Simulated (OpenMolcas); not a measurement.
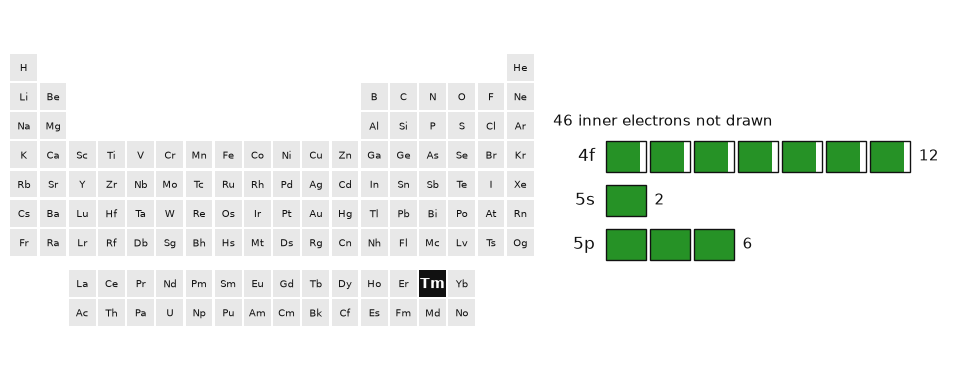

Left, the place of thulium in the periodic table; right, the outer shells of the leading configuration of the lowest level: a box for each of the 2l + 1 orbitals, shaded by the share of the shell that is filled, with the electron count at the right.

## Tm³⁺ complex: multiconfigurational calculation (part 1 of 2)

System: Tm³⁺ with 6 ligands (F; octahedron, 2.027 Å), embedded in KZnF3 by model potentials and point charges, whose field is part of the energies.
Method: state-averaged CASSCF, active space 12 electrons in the shell 4f, basis ANO-RCC-VDZP on the metal and ANO-RCC-VDZP on the ligands, DKH2 scalar Hamiltonian, spin-orbit coupling by RASSI with atomic mean-field integrals (OpenMolcas).

## The input
```
&GATEWAY
Basis set
Tm.ANO-RCC-VDZP.
Tm1 0.0 0.0 0.0 Angstrom
End of basis
Basis set
F.ANO-RCC-VDZP.
L1 2.027000 0.000000 0.000000 Angstrom
L2 0.000000 2.027000 0.000000 Angstrom
L3 0.000000 0.000000 2.027000 Angstrom
End of basis
Basis set
K.EMB-AIMP.Lopez-Moraza.0s.0s.ECP.KZnF3.
PseudoCharge
* 16 symmetry-unique lattice sites within 7.6 angstrom
End of basis
Basis set
Zn.EMB-AIMP.Lopez-Moraza.0s.0s.ECP.KZnF3.
PseudoCharge
* 13 symmetry-unique lattice sites within 7.6 angstrom
End of basis
Basis set
F.EMB-AIMP.Lopez-Moraza.0s.0s.ECP.KZnF3.
PseudoCharge
* 39 symmetry-unique lattice sites within 7.6 angstrom
End of basis
Symmetry
XYZ
AngMom=0.0 0.0 0.0
AMFI
RICD
XField
1521 Angstrom 0
* Evjen-weighted lattice charges
&SEWARD
&RASSCF
FileOrb=start.orb
Symmetry=1
Spin=3
nActEl=12 0 0
Inactive=30 27
Ras2=0 7
CIRoot=21 21 1
SDav=21
CIMx=300
Iter=150 100
PrWF=0.3
OrbListing=Nothing
MaxOrb=0
LevShft=1.0
>>> COPY $Project.JobIph JOB001
&RASSCF
FileOrb=start.orb
Symmetry=1
Spin=1
nActEl=12 0 0
Inactive=30 27
Ras2=0 7
CIRoot=28 28 1
SDav=28
CIMx=300
Iter=150 100
PrWF=0.3
OrbListing=Nothing
MaxOrb=0
CIOnly
LevShft=1.0
>>> COPY $Project.JobIph JOB002
&RASSI
NrOfJobIphs=2 21 27
1 2 3 4 5 6 7 8 9 10 11 12 13 14 15 16 17 18 19 20 21
1 2 3 4 5 6 7 8 9 10 11 12 13 14 15 16 17 18 19 20 21 22 23 24 25 26 27
IphNames
JOB001
JOB002
EJob
SpinOrbit
DIPRint=1.0
SOCoupling=1000.0
Subsets=2
Property=9
'ANGMOM' 1 'ANGMOM' 2 'ANGMOM' 3 'MLTPL  1' 1 'MLTPL  1' 2 'MLTPL  1' 3
'AMFI' 1 'AMFI' 2 'AMFI' 3
SOProperty=3
'ANGMOM' 1 'ANGMOM' 2 'ANGMOM' 3
```

The file start.orb holds starting orbitals from an earlier step. A driver script formed the levels outside the program, from RASSI's spin-orbit matrix and the active-space energies, averaged over the components of each term or state.

Command:
```bash
OMP_NUM_THREADS=1 MOLCAS_MEM=2457 MOLCAS_PROJECT=a pymolcas a.inp > a.log  # once for each step of the input, in one work folder
```

## The program's output (extracts)
```
--- SEWARD ---
Basis set label: TM.ANO-RCC...7S6P4D2F1G.

      Electronic valence basis set:
      ------------------
      Associated Effective Charge  69.000000 au
      Associated Actual Charge     69.000000 au
      Nuclear Model: Point charge

      Shell  nPrim  nBasis  Cartesian Spherical Contaminant
         s      25       7        X
         p      22       6        X
         d      15       4                 X
         f      11       2                 X
         g       4       1                 X
                  Relativistic Douglas-Kroll-Hess integrals:
                    - DKH order of Hamiltonian: 2
                    - DKH order of Properties : 0
                  Atomic mean-field integrals
--- RASSCF ---
Wave function specifications:
      -----------------------------

      Number of closed shell electrons         114
      Number of electrons in active shells      12
      Max number of holes in RAS1 space          0
      Max nr of electrons in RAS3 space          0
      Number of inactive orbitals               57
      Number of active orbitals                  7
      Number of secondary orbitals              88
      Spin quantum number                      1.0
      State symmetry                             1
Orbital specifications:
      -----------------------

      Symmetry species                           1   2
                                                ag  au
      Frozen orbitals                            0   0
      Inactive orbitals                         30  27
      Active orbitals                            0   7
      RAS1 orbitals                              0   0
      RAS2 orbitals                              0   7
      RAS3 orbitals                              0   0
      Secondary orbitals                        48  40
      Deleted orbitals                           0   0
      Number of basis functions                 78  74
      Number of CSFs                            21
      Number of root(s) required                21
      Iter CI   SX   CI       RASSCF       Energy    max ROT     max BLB   max BLB  Level Ln srch  Step   QN
          iter iter root      energy       change     param      element    value   shift minimum  type update
 Nr of preliminary CI iterations:   1
      Total energies have been shifted. Add               -14000.00 au
        1   1    9    0  -153.14101552    0.00E+00  -5.41E-02   31  38 2  3.83E-01*  1.57   0.00    SX    NO
        2   1    9    0  -153.75349097   -6.12E-01*  4.63E-02   30  33 1  2.00E-01*  0.99   0.00    SX    NO
        3   1    9    0  -153.87510373   -1.22E-01* -2.46E-02   31  38 2  1.23E-01*  1.12   0.00    SX    NO
        4   1    9    0  -153.90288550   -2.78E-02*  1.31E-02   31  38 2 -9.51E-02*  0.93   0.00    SX    NO
        5   1    9    0  -153.91252042   -9.63E-03*  7.89E-03   31  38 2  7.63E-02*  1.04   0.71    QN   YES
        6   1    8    0  -153.91879655   -6.28E-03*  3.27E-03   30  33 1  1.79E-02*  0.99   1.42    LS   YES
        7   1    8    0  -153.91940226   -6.06E-04* -4.29E-03   31  38 2 -1.04E-02*  0.97   1.02    QN   YES
        8   1    7    0  -153.91987595   -4.74E-04* -1.43E-03   10  42 2 -2.74E-03*  0.97   1.37    QN   YES
        9   1    6    0  -153.91992223   -4.63E-05* -1.44E-04   12  44 2 -5.97E-04*  0.97   1.07    QN   YES
       10   1    6    0  -153.91992392   -1.69E-06* -7.02E-05   30  33 1 -2.55E-04*  0.97   1.49    LS   YES
       11   1    6    0  -153.91992417   -2.47E-07* -8.58E-05   30  33 1 -2.23E-04*  0.97   1.18    QN   YES
       12   1    5    0  -153.91992432   -1.57E-07*  3.87E-05   30  33 1 -7.70E-05   0.97   1.45    LS   YES
       13   1    5    0  -153.91992434   -1.70E-08* -1.99E-05   29  36 2 -5.88E-05   0.97   1.01    QN   YES
       14   1    5    0  -153.91992436   -2.04E-08*  1.89E-05   25  32 1 -2.61E-05   0.97   1.80    QN   YES
       15   1    4    0  -153.91992437   -6.08E-09  -1.51E-06   27  44 2 -4.74E-06   0.97   1.05    QN   YES
      Convergence after 15 iterations
       16   1    4    0  -153.91992437   -8.37E-11  -1.51E-06   27  69 2  2.66E-06   0.97   1.05    QN   YES
      Natural orbitals and occupation numbers for root  1
      sym 2:   1.270805   1.956286   1.772908   1.270805   1.956286   1.772908   2.000000
      Natural orbitals and occupation numbers for root  2
      sym 2:   2.000000   1.772907   1.956287   1.270807   1.956287   1.772907   1.270807
      Natural orbitals and occupation numbers for root  3
      sym 2:   1.772909   1.956286   1.270805   2.000000   1.772909   1.956286   1.270805
::    RASSCF root number  1 Total energy: -14153.95813549
::    RASSCF root number  2 Total energy: -14153.95813549
::    RASSCF root number  3 Total energy: -14153.95813549
::    RASSCF root number  4 Total energy: -14153.95694519
::    RASSCF root number  5 Total energy: -14153.95694519
::    RASSCF root number  6 Total energy: -14153.95576504
::    RASSCF root number  7 Total energy: -14153.95576504
::    RASSCF root number  8 Total energy: -14153.95576504
::    RASSCF root number  9 Total energy: -14153.95343960
::    RASSCF root number 10 Total energy: -14153.95343960
::    RASSCF root number 11 Total energy: -14153.95343960
::    RASSCF root number 12 Total energy: -14153.92043761
::    RASSCF root number 13 Total energy: -14153.92027088
::    RASSCF root number 14 Total energy: -14153.92027088
::    RASSCF root number 15 Total energy: -14153.92027088
::    RASSCF root number 16 Total energy: -14153.91904796
::    RASSCF root number 17 Total energy: -14153.91904796
::    RASSCF root number 18 Total energy: -14153.91904796
::    RASSCF root number 19 Total energy: -14153.78803559
::    RASSCF root number 20 Total energy: -14153.78803559
::    RASSCF root number 21 Total energy: -14153.78803559
--- RASSCF ---
Wave function specifications:
      -----------------------------

      Number of closed shell electrons         114
      Number of electrons in active shells      12
      Max number of holes in RAS1 space          0
      Max nr of electrons in RAS3 space          0
      Number of inactive orbitals               57
      Number of active orbitals                  7
      Number of secondary orbitals              88
      Spin quantum number                      0.0
      State symmetry                             1
Orbital specifications:
      -----------------------

      Symmetry species                           1   2
                                                ag  au
      Frozen orbitals                            0   0
      Inactive orbitals                         30  27
      Active orbitals                            0   7
      RAS1 orbitals                              0   0
      RAS2 orbitals                              0   7
      RAS3 orbitals                              0   0
      Secondary orbitals                        48  40
      Deleted orbitals                           0   0
      Number of basis functions                 78  74
      Number of CSFs                            28
      Number of root(s) required                28
      Iter CI   SX   CI       RASSCF       Energy    max ROT     max BLB   max BLB  Level Ln srch  Step   QN
          iter iter root      energy       change     param      element    value   shift minimum  type update
 Nr of preliminary CI iterations:   1
        1   1    0    0-14153.83547410    0.00E+00   0.00E+00   33  40 2 -8.00E-03*  0.00   0.00    SX    NO
      Natural orbitals and occupation numbers for root  1
      sym 2:   1.861091   1.962904   1.176414   1.963098   1.860461   2.000000   1.176032
      Natural orbitals and occupation numbers for root  2
      sym 2:   1.999997   1.849365   1.970012   1.185526   1.971555   1.842592   1.180953
      Natural orbitals and occupation numbers for root  3
      sym 2:   1.177438   1.968912   1.854549   1.189839   1.999982   1.836236   1.973045
::    RASSCF root number  1 Total energy: -14153.91889406
::    RASSCF root number  2 Total energy: -14153.91889406
::    RASSCF root number  3 Total energy: -14153.91889406
::    RASSCF root number  4 Total energy: -14153.91348298
::    RASSCF root number  5 Total energy: -14153.91348298
::    RASSCF root number  6 Total energy: -14153.91316150
::    RASSCF root number  7 Total energy: -14153.91316150
::    RASSCF root number  8 Total energy: -14153.91316150
::    RASSCF root number  9 Total energy: -14153.91271056
::    RASSCF root number 10 Total energy: -14153.83127743
::    RASSCF root number 11 Total energy: -14153.83127743
::    RASSCF root number 12 Total energy: -14153.82789329
::    RASSCF root number 13 Total energy: -14153.82789329
::    RASSCF root number 14 Total energy: -14153.82789329
::    RASSCF root number 15 Total energy: -14153.80460068
::    RASSCF root number 16 Total energy: -14153.80460068
::    RASSCF root number 17 Total energy: -14153.80436358
::    RASSCF root number 18 Total energy: -14153.80436358
::    RASSCF root number 19 Total energy: -14153.80436358
::    RASSCF root number 20 Total energy: -14153.80339502
::    RASSCF root number 21 Total energy: -14153.80102420
::    RASSCF root number 22 Total energy: -14153.80102420
::    RASSCF root number 23 Total energy: -14153.80102420
::    RASSCF root number 24 Total energy: -14153.80025917
::    RASSCF root number 25 Total energy: -14153.80025917
::    RASSCF root number 26 Total energy: -14153.80025917
::    RASSCF root number 27 Total energy: -14153.79958279
::    RASSCF root number 28 Total energy: -14153.58207558
```

(Continued in part 2.) Outcome of the run: converged.

Cost: the OpenMolcas run behind this (15 atoms in its input) took 20 s of wall time on one thread of Arm Neoverse V2. The host was shared, so the time is rough.
